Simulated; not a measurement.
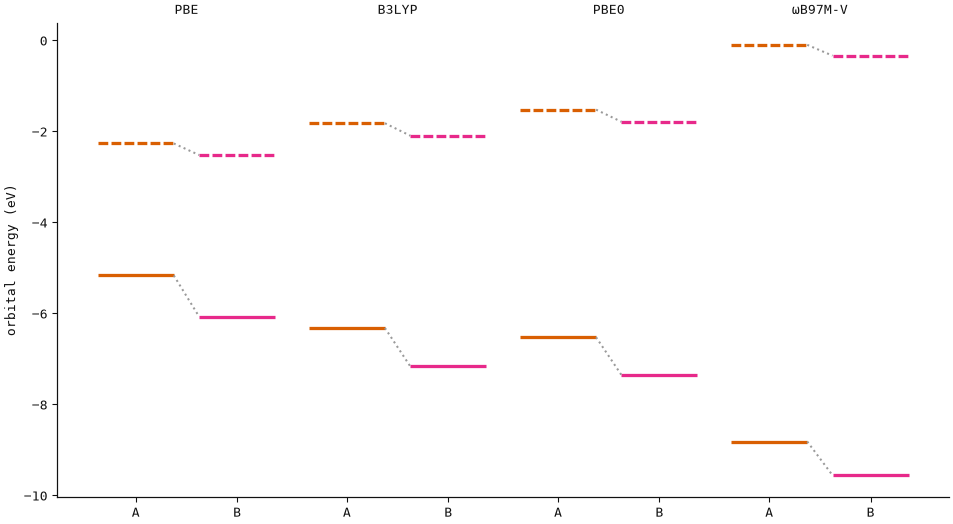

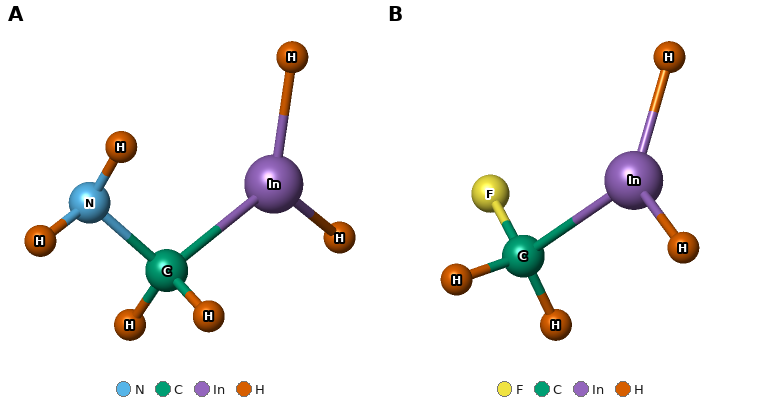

One change: A, CH₆InN (SMILES N[CH2][InH2]), becomes B, CH₄FIn (SMILES F[CH2][InH2]). NH₂ on C is replaced by F. HOMO (solid) and LUMO (dashed) computed in def2-TZVPP at PBE0-D4/def2-TZVP geometries, both minima by their frequencies, gas phase.

What does the change do to HOMO and LUMO?

PBE: the HOMO falls by 0.91 eV, the LUMO falls by 0.25 eV, and the separation goes from 2.90 to 3.55 eV. B3LYP: the HOMO falls by 0.84 eV, the LUMO falls by 0.27 eV, and the separation goes from 4.50 to 5.07 eV. PBE0: the HOMO falls by 0.83 eV, the LUMO falls by 0.27 eV, and the separation goes from 5.00 to 5.56 eV. ωB97M-V: the HOMO falls by 0.74 eV, the LUMO falls by 0.24 eV, and the separation goes from 8.72 to 9.22 eV.

Do the functionals agree on the effect?

They agree on the direction for both levels; the HOMO shift lies between −0.91 and −0.74 eV and the LUMO shift between −0.27 and −0.24 eV, while the separations themselves differ by up to 5.8 eV between functionals.

Note: core potentials past krypton; spin-orbit coupling is left out, and with In it can shift these values.
